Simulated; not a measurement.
## Electronic structure of B2H5NSi in real space

Input file:

```
crystal:
  periodic: [false, false, false]
  atoms:
    - {symbol: N, position_ang: [-0.645027, 1.208839, -1.286896]}
    - {symbol: B, position_ang: [0.333518, 0.517533, -0.632770]}
    - {symbol: B, position_ang: [1.332134, -0.357591, 0.159262]}
    - {symbol: Si, position_ang: [-0.007388, -1.148977, 1.182054]}
    - {symbol: H, position_ang: [-0.866251, 1.049631, -2.256855]}
    - {symbol: H, position_ang: [-1.201626, 1.926193, -0.852083]}
    - {symbol: H, position_ang: [2.497655, -0.309521, 0.383694]}
    - {symbol: H, position_ang: [-1.443406, -1.063625, 0.800528]}
    - {symbol: H, position_ang: [0.088991, -1.868682, 2.486068]}
basis:
  gaussian: {orbitals: def2-TZVPP}
hamiltonian: {xc: pbe0, dispersion: d4}
output: {orbitals: {seedname: orbitals}}
```

Run with:

```sh
dft run in.yaml --threads 2 --pin off --events-out ev --progress --plain --max-ram 4352MiB
```

Geometry: PBE0-D4/def2-TZVP.

Level of theory: RKS PBE0-D4/def2-TZVPP.

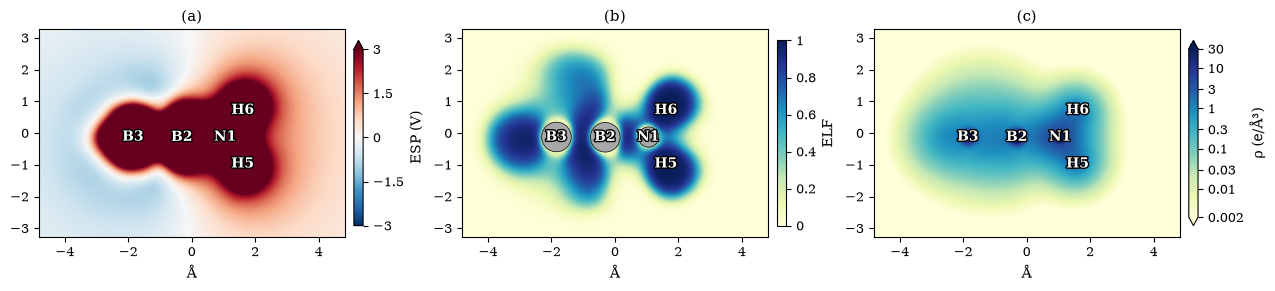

Figure 1. (a) molecular electrostatic potential; (b) electron localisation function; (c) total electron density on the plane of atoms B2, N1 and H5. Grey discs cover the atomic cores in the ELF map.

Q: What does the map show?

A: The plane passes through N, B and H nuclei. B–N (1.37 Å): ρ is about 2.1 e/Å³ halfway; the ELF peaks at about 0.90 between the atoms, as expected for a short, strongly polar bond. B–B (1.55 Å): ρ at the midpoint is about 1.2 e/Å³; the ELF peaks at about 0.95 between the atoms (localised, covalent bonding). N–H (1.01 Å): ρ is about 2.9 e/Å³ halfway; the ELF climbs to about 1 towards the hydrogen, as it does in any bond to H (an ordinary covalent bond to hydrogen). In this plane, outside the dense part of the molecule, the potential is most negative (−1.0 V) near H7, which lies off the plane.

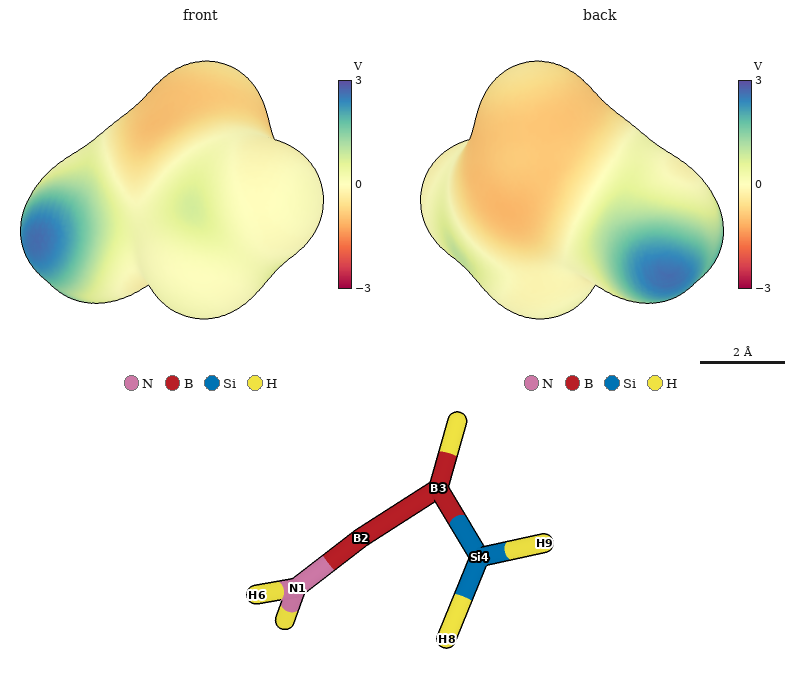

Figure 2. The molecular electrostatic potential painted on the density surface at 0.002 e/bohr³, seen from the front and from behind; the colour scale runs from red (negative) to blue (positive). The bare structure is drawn below in the same view.

Q: Which sites attract a positive test charge, and which a negative one?

A: A positive charge is drawn to the negative regions and a negative charge to the positive ones. The most negative region (about −1.0 V) lies over H7, the most positive (about +2.6 V) over H5 and H6.

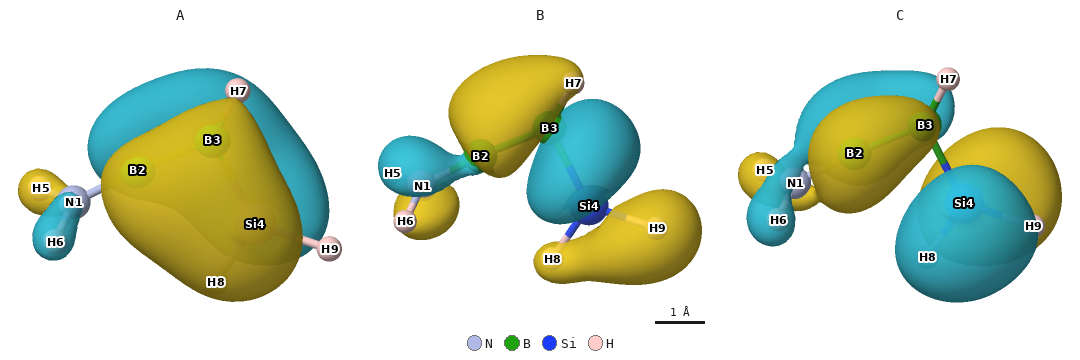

Figure 3. Three frontier orbitals at ±0.08 Å⁻³ᐟ² (yellow and cyan are the two phases), in no order.

Q: Which picture is the HOMO−1, the HOMO and the LUMO?

A: B is the HOMO−1 (−7.70 eV). Its weight (Hirshfeld) is mainly on B3 (about 30 %), Si4 (about 30 %), B2 (about 15 %), H9 (about 10 %) and N1 (about 5 %). A is the HOMO (−5.97 eV). Its weight (Hirshfeld) is mainly on Si4 (about 35 %), B3 (about 30 %) and B2 (about 25 %); π-bonding across Si4–B3. C is the LUMO (−1.60 eV). By Hirshfeld shares it lies mainly on Si4 (about 50 %), B2 (about 25 %) and B3 (about 10 %).

Q: What is the HOMO–LUMO gap?

A: 4.37 eV between the orbital energies.

Time and hardware: the PBE0-D4/def2-TZVPP single point behind this (9 atoms in its input) took 2.4 s on 2 threads of Arm Neoverse V2. The host was shared, and the program was a development build.
